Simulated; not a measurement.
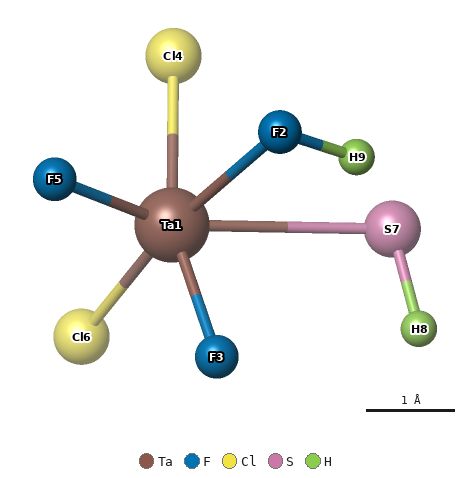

**Figure 1.** The starting structure (ball-and-stick view, seen at a tilt; atoms are numbered from 1 in the order of the input). Sticks mark near contacts.

**Run report: TaH2SCl2F3, molecular dynamics (part 1 of 3)**

TaH2SCl2F3, computed with RKS B3LYP-D4/def2-SVP.

It belongs to a series of runs on one base structure; here: dynamics from the highest image of the converged band. Figures and captions count atoms from 1; the log counts them from 0 in places.

**Input**
```yaml
crystal:
  periodic: [false, false, false]
  atoms:
    - { symbol: Ta, position_ang: [-0.200741, -0.351209, -0.23542] }
    - { symbol: F, position_ang: [1.918644, 0.059368, -0.31397] }
    - { symbol: F, position_ang: [0.212457, -1.104131, 1.446257] }
    - { symbol: Cl, position_ang: [-0.251039, 0.151127, -2.512213] }
    - { symbol: F, position_ang: [-0.260171, 1.40668, 0.382086] }
    - { symbol: Cl, position_ang: [-2.362012, -1.102149, -0.148572] }
    - { symbol: S, position_ang: [1.184652, -2.408635, -1.074814] }
    - { symbol: H, position_ang: [1.37479, -2.967926, 0.144722] }
    - { symbol: H, position_ang: [2.02742, -1.020425, -0.704675] }
basis:
  gaussian: { orbitals: def2-SVP }
hamiltonian:
  xc: b3lyp
  dispersion: d4
md:
  timestep: 0.5
  n_steps: 200
  ensemble: nve
  temperature: 100.0
  initial_velocities: maxwell_boltzmann
  seed: 11400
```

Hardware: 4 threads of Arm Neoverse V1, 24 GiB of memory available, shared host.

Command:
```bash
dft run input.yaml --threads 4 --pin off --max-ram 5120MiB --backend cpu --events-out ev --progress --plain --runs-dir out
```

**Output**
```
Engine: dft, aarch64-unknown-linux-gnu
Functional definition: B3LYP
  parameter a0 = 0.2
  parameter ax = 0.72
  parameter ac = 0.81
  exchange = (1 - a0 - ax)*slater_x + ax*b88_x + a0*exact_x
  correlation = (1 - ac)*vwn_rpa_c + ac*lyp_c
1396 factors; integrals over basis functions are off by at most 3.6e-4 eV
mean field evaluation 1: about -45600.8294 eV, gradient 6.2e1 eV
mean field evaluation 2: about -45526.3420 eV, gradient 2.2e2 eV
mean field evaluation 4: about -45607.6256 eV, gradient 1.2e1 eV
mean field evaluation 8: about -45607.9353 eV, gradient 3.6e-1 eV
mean field evaluation 16: about -45607.9356 eV, gradient 1.7e-4 eV
mean field -45607.93562389 eV, -1676.0607200088 hartree, gradient 3.6e-5 eV, S^2 0.000000; 0 other end points of the search recorded, 0 dependent functions left out
the calculation of the forces begins
reference -45607.93594462 eV, -1676.0607317953 hartree; 46, 46 occupied and 92, 92 virtual orbitals, 1396 factors
md step     0: t =     0.00 fs  T =   100.0 K  F+E_penalty+E_count = -45608.40827242 eV  E_kin = 0.090482 eV  conserved = -45608.31779042 eV  (31 SCF iters)
these checks for a lower state are left out or cut short: starts, cluster_reference, orbital_swaps, neighbouring_geometries, increment
1396 factors; integrals over basis functions are off by at most 3.6e-4 eV
mean field -45607.93537714 eV, -1676.0607109409 hartree, gradient 2.0e-5 eV, S^2 0.000000; 0 other end points of the search recorded, 0 dependent functions left out
the calculation of the forces begins
reference -45607.93569782 eV, -1676.0607227259 hartree; 46, 46 occupied and 92, 92 virtual orbitals, 1396 factors
md step     1: t =     0.50 fs  T =    99.6 K  F+E_penalty+E_count = -45608.40791483 eV  E_kin = 0.090130 eV  conserved = -45608.31778504 eV  (36 SCF iters, 3 dispersion substeps)
[... from here on the SCF iterations and repeated set-up lines of each step are left out, up to the last step ...]
md step     2: t =     1.00 fs  T =    98.2 K  F+E_penalty+E_count = -45608.40663070 eV  E_kin = 0.088859 eV  conserved = -45608.31777134 eV  (36 SCF iters, 3 dispersion substeps)
md step     3: t =     1.50 fs  T =    96.0 K  F+E_penalty+E_count = -45608.40463263 eV  E_kin = 0.086879 eV  conserved = -45608.31775315 eV  (36 SCF iters, 3 dispersion substeps)
md step     4: t =     2.00 fs  T =    93.4 K  F+E_penalty+E_count = -45608.40221282 eV  E_kin = 0.084480 eV  conserved = -45608.31773298 eV  (36 SCF iters, 3 dispersion substeps)
md step     5: t =     2.50 fs  T =    90.6 K  F+E_penalty+E_count = -45608.39968573 eV  E_kin = 0.081970 eV  conserved = -45608.31771565 eV  (36 SCF iters, 3 dispersion substeps)
md step     6: t =     3.00 fs  T =    88.0 K  F+E_penalty+E_count = -45608.39732465 eV  E_kin = 0.079621 eV  conserved = -45608.31770381 eV  (36 SCF iters, 3 dispersion substeps)
md step     7: t =     3.50 fs  T =    85.8 K  F+E_penalty+E_count = -45608.39531710 eV  E_kin = 0.077618 eV  conserved = -45608.31769934 eV  (36 SCF iters, 3 dispersion substeps)
md step     8: t =     4.00 fs  T =    84.0 K  F+E_penalty+E_count = -45608.39373710 eV  E_kin = 0.076035 eV  conserved = -45608.31770221 eV  (36 SCF iters, 3 dispersion substeps)
md step     9: t =     4.50 fs  T =    82.7 K  F+E_penalty+E_count = -45608.39254230 eV  E_kin = 0.074831 eV  conserved = -45608.31771105 eV  (36 SCF iters, 3 dispersion substeps)
md step    10: t =     5.00 fs  T =    81.6 K  F+E_penalty+E_count = -45608.39159407 eV  E_kin = 0.073871 eV  conserved = -45608.31772353 eV  (36 SCF iters, 3 dispersion substeps)
md step    11: t =     5.50 fs  T =    80.6 K  F+E_penalty+E_count = -45608.39069697 eV  E_kin = 0.072961 eV  conserved = -45608.31773631 eV  (36 SCF iters, 3 dispersion substeps)
md step    12: t =     6.00 fs  T =    79.5 K  F+E_penalty+E_count = -45608.38965230 eV  E_kin = 0.071906 eV  conserved = -45608.31774582 eV  (36 SCF iters, 3 dispersion substeps)
md step    13: t =     6.50 fs  T =    78.0 K  F+E_penalty+E_count = -45608.38831430 eV  E_kin = 0.070565 eV  conserved = -45608.31774911 eV  (36 SCF iters, 3 dispersion substeps)
md step    14: t =     7.00 fs  T =    76.1 K  F+E_penalty+E_count = -45608.38663608 eV  E_kin = 0.068891 eV  conserved = -45608.31774468 eV  (36 SCF iters, 3 dispersion substeps)
md step    15: t =     7.50 fs  T =    74.0 K  F+E_penalty+E_count = -45608.38469199 eV  E_kin = 0.066959 eV  conserved = -45608.31773327 eV  (36 SCF iters, 3 dispersion substeps)
md step    16: t =     8.00 fs  T =    71.8 K  F+E_penalty+E_count = -45608.38266621 eV  E_kin = 0.064948 eV  conserved = -45608.31771782 eV  (36 SCF iters, 3 dispersion substeps)
md step    17: t =     8.50 fs  T =    69.7 K  F+E_penalty+E_count = -45608.38080591 eV  E_kin = 0.063103 eV  conserved = -45608.31770256 eV  (32 SCF iters, 3 dispersion substeps)
md step    18: t =     9.00 fs  T =    68.1 K  F+E_penalty+E_count = -45608.37935050 eV  E_kin = 0.061658 eV  conserved = -45608.31769271 eV  (36 SCF iters, 3 dispersion substeps)
md step    19: t =     9.50 fs  T =    67.2 K  F+E_penalty+E_count = -45608.37845384 eV  E_kin = 0.060762 eV  conserved = -45608.31769191 eV  (36 SCF iters, 3 dispersion substeps)
md step    20: t =    10.00 fs  T =    66.8 K  F+E_penalty+E_count = -45608.37812761 eV  E_kin = 0.060426 eV  conserved = -45608.31770124 eV  (36 SCF iters, 3 dispersion substeps)
md step    21: t =    10.50 fs  T =    66.9 K  F+E_penalty+E_count = -45608.37822446 eV  E_kin = 0.060506 eV  conserved = -45608.31771876 eV  (36 SCF iters, 3 dispersion substeps)
md step    22: t =    11.00 fs  T =    67.1 K  F+E_penalty+E_count = -45608.37846828 eV  E_kin = 0.060728 eV  conserved = -45608.31773986 eV  (36 SCF iters, 3 dispersion substeps)
md step    23: t =    11.50 fs  T =    67.2 K  F+E_penalty+E_count = -45608.37852330 eV  E_kin = 0.060764 eV  conserved = -45608.31775931 eV  (36 SCF iters, 3 dispersion substeps)
md step    24: t =    12.00 fs  T =    66.6 K  F+E_penalty+E_count = -45608.37807772 eV  E_kin = 0.060306 eV  conserved = -45608.31777185 eV  (36 SCF iters, 3 dispersion substeps)
md step    25: t =    12.50 fs  T =    65.4 K  F+E_penalty+E_count = -45608.37692164 eV  E_kin = 0.059146 eV  conserved = -45608.31777563 eV  (36 SCF iters, 3 dispersion substeps)
md step    26: t =    13.00 fs  T =    63.2 K  F+E_penalty+E_count = -45608.37499043 eV  E_kin = 0.057221 eV  conserved = -45608.31776945 eV  (36 SCF iters, 3 dispersion substeps)
md step    27: t =    13.50 fs  T =    60.4 K  F+E_penalty+E_count = -45608.37237613 eV  E_kin = 0.054621 eV  conserved = -45608.31775523 eV  (36 SCF iters, 3 dispersion substeps)
md step    28: t =    14.00 fs  T =    57.0 K  F+E_penalty+E_count = -45608.36929992 eV  E_kin = 0.051564 eV  conserved = -45608.31773630 eV  (36 SCF iters, 3 dispersion substeps)
md step    29: t =    14.50 fs  T =    53.4 K  F+E_penalty+E_count = -45608.36606055 eV  E_kin = 0.048344 eV  conserved = -45608.31771637 eV  (36 SCF iters, 3 dispersion substeps)
md step    30: t =    15.00 fs  T =    50.0 K  F+E_penalty+E_count = -45608.36297259 eV  E_kin = 0.045273 eV  conserved = -45608.31769933 eV  (36 SCF iters, 3 dispersion substeps)
md step    31: t =    15.50 fs  T =    47.1 K  F+E_penalty+E_count = -45608.36030597 eV  E_kin = 0.042618 eV  conserved = -45608.31768809 eV  (36 SCF iters, 3 dispersion substeps)
md step    32: t =    16.00 fs  T =    44.8 K  F+E_penalty+E_count = -45608.35823936 eV  E_kin = 0.040555 eV  conserved = -45608.31768430 eV  (36 SCF iters, 3 dispersion substeps)
md step    33: t =    16.50 fs  T =    43.3 K  F+E_penalty+E_count = -45608.35683342 eV  E_kin = 0.039145 eV  conserved = -45608.31768817 eV  (36 SCF iters, 3 dispersion substeps)
md step    34: t =    17.00 fs  T =    42.4 K  F+E_penalty+E_count = -45608.35602782 eV  E_kin = 0.038329 eV  conserved = -45608.31769839 eV  (36 SCF iters, 3 dispersion substeps)
md step    35: t =    17.50 fs  T =    41.9 K  F+E_penalty+E_count = -45608.35566211 eV  E_kin = 0.037950 eV  conserved = -45608.31771240 eV  (32 SCF iters, 3 dispersion substeps)
md step    36: t =    18.00 fs  T =    41.8 K  F+E_penalty+E_count = -45608.35551707 eV  E_kin = 0.037790 eV  conserved = -45608.31772673 eV  (36 SCF iters, 3 dispersion substeps)
md step    37: t =    18.50 fs  T =    41.6 K  F+E_penalty+E_count = -45608.35536965 eV  E_kin = 0.037632 eV  conserved = -45608.31773773 eV  (36 SCF iters, 3 dispersion substeps)
md step    38: t =    19.00 fs  T =    41.2 K  F+E_penalty+E_count = -45608.35505066 eV  E_kin = 0.037308 eV  conserved = -45608.31774237 eV  (36 SCF iters, 3 dispersion substeps)
md step    39: t =    19.50 fs  T =    40.6 K  F+E_penalty+E_count = -45608.35449182 eV  E_kin = 0.036753 eV  conserved = -45608.31773915 eV  (36 SCF iters, 3 dispersion substeps)
md step    40: t =    20.00 fs  T =    39.8 K  F+E_penalty+E_count = -45608.35374834 eV  E_kin = 0.036020 eV  conserved = -45608.31772873 eV  (36 SCF iters, 3 dispersion substeps)
md step    41: t =    20.50 fs  T =    39.0 K  F+E_penalty+E_count = -45608.35298740 eV  E_kin = 0.035273 eV  conserved = -45608.31771429 eV  (36 SCF iters, 3 dispersion substeps)
md step    42: t =    21.00 fs  T =    38.4 K  F+E_penalty+E_count = -45608.35243994 eV  E_kin = 0.034740 eV  conserved = -45608.31770004 eV  (36 SCF iters, 3 dispersion substeps)
md step    43: t =    21.50 fs  T =    38.3 K  F+E_penalty+E_count = -45608.35232933 eV  E_kin = 0.034638 eV  conserved = -45608.31769119 eV  (36 SCF iters, 3 dispersion substeps)
md step    44: t =    22.00 fs  T =    38.8 K  F+E_penalty+E_count = -45608.35279354 eV  E_kin = 0.035102 eV  conserved = -45608.31769131 eV  (36 SCF iters, 3 dispersion substeps)
md step    45: t =    22.50 fs  T =    39.9 K  F+E_penalty+E_count = -45608.35382968 eV  E_kin = 0.036128 eV  conserved = -45608.31770134 eV  (36 SCF iters, 3 dispersion substeps)
md step    46: t =    23.00 fs  T =    41.5 K  F+E_penalty+E_count = -45608.35527949 eV  E_kin = 0.037560 eV  conserved = -45608.31771915 eV  (36 SCF iters, 3 dispersion substeps)
md step    47: t =    23.50 fs  T =    43.2 K  F+E_penalty+E_count = -45608.35686264 eV  E_kin = 0.039122 eV  conserved = -45608.31774026 eV  (36 SCF iters, 3 dispersion substeps)
md step    48: t =    24.00 fs  T =    44.7 K  F+E_penalty+E_count = -45608.35824687 eV  E_kin = 0.040488 eV  conserved = -45608.31775886 eV  (36 SCF iters, 3 dispersion substeps)
md step    49: t =    24.50 fs  T =    45.7 K  F+E_penalty+E_count = -45608.35913456 eV  E_kin = 0.041364 eV  conserved = -45608.31777065 eV  (36 SCF iters, 3 dispersion substeps)
md step    50: t =    25.00 fs  T =    45.9 K  F+E_penalty+E_count = -45608.35933588 eV  E_kin = 0.041563 eV  conserved = -45608.31777273 eV  (36 SCF iters, 3 dispersion substeps)
md step    51: t =    25.50 fs  T =    45.4 K  F+E_penalty+E_count = -45608.35881340 eV  E_kin = 0.041049 eV  conserved = -45608.31776483 eV  (36 SCF iters, 3 dispersion substeps)
md step    52: t =    26.00 fs  T =    44.1 K  F+E_penalty+E_count = -45608.35768700 eV  E_kin = 0.039938 eV  conserved = -45608.31774896 eV  (36 SCF iters, 3 dispersion substeps)
md step    53: t =    26.50 fs  T =    42.5 K  F+E_penalty+E_count = -45608.35620338 eV  E_kin = 0.038475 eV  conserved = -45608.31772865 eV  (32 SCF iters, 3 dispersion substeps)
md step    54: t =    27.00 fs  T =    40.9 K  F+E_penalty+E_count = -45608.35468086 eV  E_kin = 0.036973 eV  conserved = -45608.31770803 eV  (36 SCF iters, 3 dispersion substeps)
md step    55: t =    27.50 fs  T =    39.5 K  F+E_penalty+E_count = -45608.35344411 eV  E_kin = 0.035753 eV  conserved = -45608.31769102 eV  (36 SCF iters, 3 dispersion substeps)
md step    56: t =    28.00 fs  T =    38.8 K  F+E_penalty+E_count = -45608.35276182 eV  E_kin = 0.035081 eV  conserved = -45608.31768065 eV  (37 SCF iters, 3 dispersion substeps)
md step    57: t =    28.50 fs  T =    38.8 K  F+E_penalty+E_count = -45608.35279804 eV  E_kin = 0.035119 eV  conserved = -45608.31767871 eV  (37 SCF iters, 3 dispersion substeps)
md step    58: t =    29.00 fs  T =    39.7 K  F+E_penalty+E_count = -45608.35358414 eV  E_kin = 0.035899 eV  conserved = -45608.31768546 eV  (36 SCF iters, 3 dispersion substeps)
md step    59: t =    29.50 fs  T =    41.2 K  F+E_penalty+E_count = -45608.35501470 eV  E_kin = 0.037315 eV  conserved = -45608.31769971 eV  (35 SCF iters, 3 dispersion substeps)
md step    60: t =    30.00 fs  T =    43.3 K  F+E_penalty+E_count = -45608.35686755 eV  E_kin = 0.039149 eV  conserved = -45608.31771892 eV  (35 SCF iters, 3 dispersion substeps)
md step    61: t =    30.50 fs  T =    45.4 K  F+E_penalty+E_count = -45608.35884516 eV  E_kin = 0.041106 eV  conserved = -45608.31773964 eV  (35 SCF iters, 3 dispersion substeps)
md step    62: t =    31.00 fs  T =    47.4 K  F+E_penalty+E_count = -45608.36063056 eV  E_kin = 0.042873 eV  conserved = -45608.31775798 eV  (35 SCF iters, 3 dispersion substeps)
md step    63: t =    31.50 fs  T =    48.8 K  F+E_penalty+E_count = -45608.36194890 eV  E_kin = 0.044178 eV  conserved = -45608.31777053 eV  (35 SCF iters, 3 dispersion substeps)
md step    64: t =    32.00 fs  T =    49.6 K  F+E_penalty+E_count = -45608.36262156 eV  E_kin = 0.044847 eV  conserved = -45608.31777488 eV  (35 SCF iters, 3 dispersion substeps)
md step    65: t =    32.50 fs  T =    49.5 K  F+E_penalty+E_count = -45608.36260190 eV  E_kin = 0.044831 eV  conserved = -45608.31777074 eV  (35 SCF iters, 3 dispersion substeps)
md step    66: t =    33.00 fs  T =    48.9 K  F+E_penalty+E_count = -45608.36198191 eV  E_kin = 0.044222 eV  conserved = -45608.31775954 eV  (35 SCF iters, 3 dispersion substeps)
md step    67: t =    33.50 fs  T =    47.8 K  F+E_penalty+E_count = -45608.36096889 eV  E_kin = 0.043225 eV  conserved = -45608.31774370 eV  (35 SCF iters, 3 dispersion substeps)
md step    68: t =    34.00 fs  T =    46.5 K  F+E_penalty+E_count = -45608.35984045 eV  E_kin = 0.042114 eV  conserved = -45608.31772691 eV  (35 SCF iters, 3 dispersion substeps)
md step    69: t =    34.50 fs  T =    45.5 K  F+E_penalty+E_count = -45608.35888761 eV  E_kin = 0.041175 eV  conserved = -45608.31771223 eV  (35 SCF iters, 3 dispersion substeps)
md step    70: t =    35.00 fs  T =    44.9 K  F+E_penalty+E_count = -45608.35836455 eV  E_kin = 0.040663 eV  conserved = -45608.31770173 eV  (35 SCF iters, 3 dispersion substeps)
md step    71: t =    35.50 fs  T =    45.0 K  F+E_penalty+E_count = -45608.35845333 eV  E_kin = 0.040757 eV  conserved = -45608.31769655 eV  (35 SCF iters, 3 dispersion substeps)
md step    72: t =    36.00 fs  T =    45.9 K  F+E_penalty+E_count = -45608.35924545 eV  E_kin = 0.041548 eV  conserved = -45608.31769702 eV  (32 SCF iters, 3 dispersion substeps)
md step    73: t =    36.50 fs  T =    47.6 K  F+E_penalty+E_count = -45608.36073685 eV  E_kin = 0.043034 eV  conserved = -45608.31770267 eV  (35 SCF iters, 3 dispersion substeps)
md step    74: t =    37.00 fs  T =    49.9 K  F+E_penalty+E_count = -45608.36283397 eV  E_kin = 0.045121 eV  conserved = -45608.31771306 eV  (35 SCF iters, 3 dispersion substeps)
md step    75: t =    37.50 fs  T =    52.7 K  F+E_penalty+E_count = -45608.36536834 eV  E_kin = 0.047642 eV  conserved = -45608.31772629 eV  (35 SCF iters, 3 dispersion substeps)
md step    76: t =    38.00 fs  T =    55.7 K  F+E_penalty+E_count = -45608.36812641 eV  E_kin = 0.050387 eV  conserved = -45608.31773971 eV  (35 SCF iters, 3 dispersion substeps)
md step    77: t =    38.50 fs  T =    58.7 K  F+E_penalty+E_count = -45608.37089069 eV  E_kin = 0.053140 eV  conserved = -45608.31775064 eV  (35 SCF iters, 3 dispersion substeps)
md step    78: t =    39.00 fs  T =    61.6 K  F+E_penalty+E_count = -45608.37348326 eV  E_kin = 0.055726 eV  conserved = -45608.31775677 eV  (35 SCF iters, 3 dispersion substeps)
md step    79: t =    39.50 fs  T =    64.1 K  F+E_penalty+E_count = -45608.37579959 eV  E_kin = 0.058042 eV  conserved = -45608.31775738 eV  (35 SCF iters, 3 dispersion substeps)
md step    80: t =    40.00 fs  T =    66.4 K  F+E_penalty+E_count = -45608.37781932 eV  E_kin = 0.060066 eV  conserved = -45608.31775350 eV  (35 SCF iters, 3 dispersion substeps)
md step    81: t =    40.50 fs  T =    68.3 K  F+E_penalty+E_count = -45608.37959152 eV  E_kin = 0.061844 eV  conserved = -45608.31774724 eV  (35 SCF iters, 3 dispersion substeps)
md step    82: t =    41.00 fs  T =    70.1 K  F+E_penalty+E_count = -45608.38120142 eV  E_kin = 0.063460 eV  conserved = -45608.31774127 eV  (35 SCF iters, 3 dispersion substeps)
md step    83: t =    41.50 fs  T =    71.8 K  F+E_penalty+E_count = -45608.38273091 eV  E_kin = 0.064993 eV  conserved = -45608.31773765 eV  (35 SCF iters, 3 dispersion substeps)
md step    84: t =    42.00 fs  T =    73.5 K  F+E_penalty+E_count = -45608.38422780 eV  E_kin = 0.066491 eV  conserved = -45608.31773724 eV  (35 SCF iters, 3 dispersion substeps)
md step    85: t =    42.50 fs  T =    75.1 K  F+E_penalty+E_count = -45608.38569358 eV  E_kin = 0.067954 eV  conserved = -45608.31773953 eV  (35 SCF iters, 3 dispersion substeps)
md step    86: t =    43.00 fs  T =    76.6 K  F+E_penalty+E_count = -45608.38709327 eV  E_kin = 0.069350 eV  conserved = -45608.31774278 eV  (35 SCF iters, 3 dispersion substeps)
```

Cost: the B3LYP-D4/def2-SVP dynamics run behind this (9 atoms in its input) took 13 min of wall time on 4 threads of Arm Neoverse V1. The machine was shared, and the program was a development build.
